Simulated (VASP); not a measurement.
# Bands of GaS monolayer along high-symmetry lines under strain

GaS monolayer, a = 3.603 Å in the plane. A PBE calculation with spin–orbit coupling by VASP (a plane-wave cutoff of 350 eV and 12 × 12 × 1 k-points). Changes of the cell edges count from the unstrained cell. Each panel has its zero at its own valence-band top.

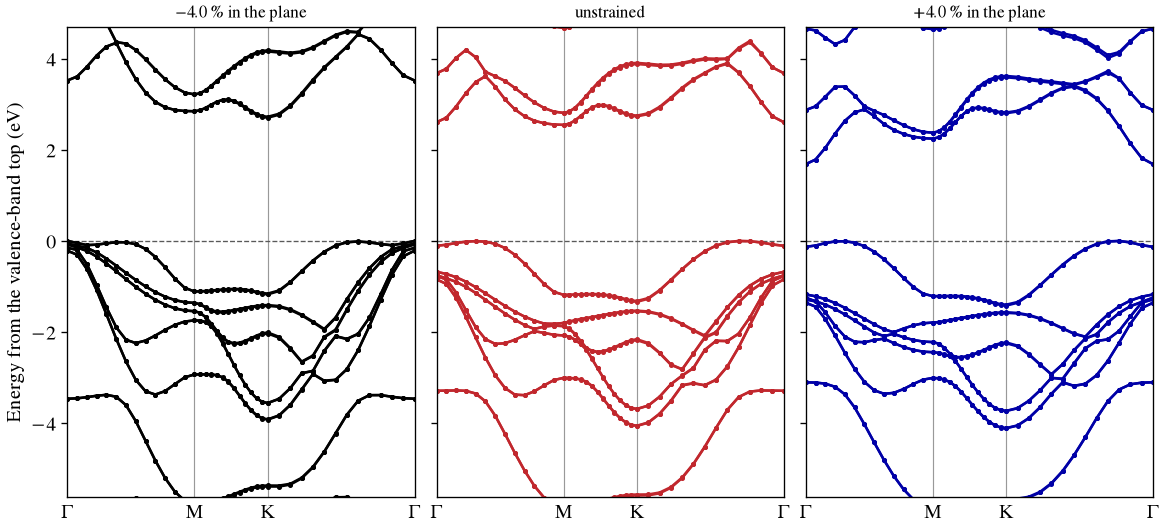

```
               cell  gap on the path (eV)  smallest vertical gap (eV)                                     valence top  conduction bottom
−4.0 % in the plane                  2.70                        3.40                                               Γ                  K
         unstrained                  2.55                        2.71  between Γ and K (about 31 % of the way from Γ)                  M
+4.0 % in the plane                  1.68                        1.81  between Γ and K (about 23 % of the way from Γ)                  Γ
```

The gap on this path is largest at −4.0 % in the plane, 2.70 eV, and smallest at +4.0 % in the plane, 1.68 eV. Gaps from PBE tend to fall short of measured ones, often by a third or more.

Wall times of the underlying runs (VASP, SCF and bands, PBE+D3(BJ), spin-orbit, GaS, 4 atoms, k-mesh 12×12×1, cutoff 350 eV): 3 runs, 2.1 to 2.5 min each, on 4 MPI ranks of Intel Xeon Platinum 8488C (Sapphire Rapids), shared host.
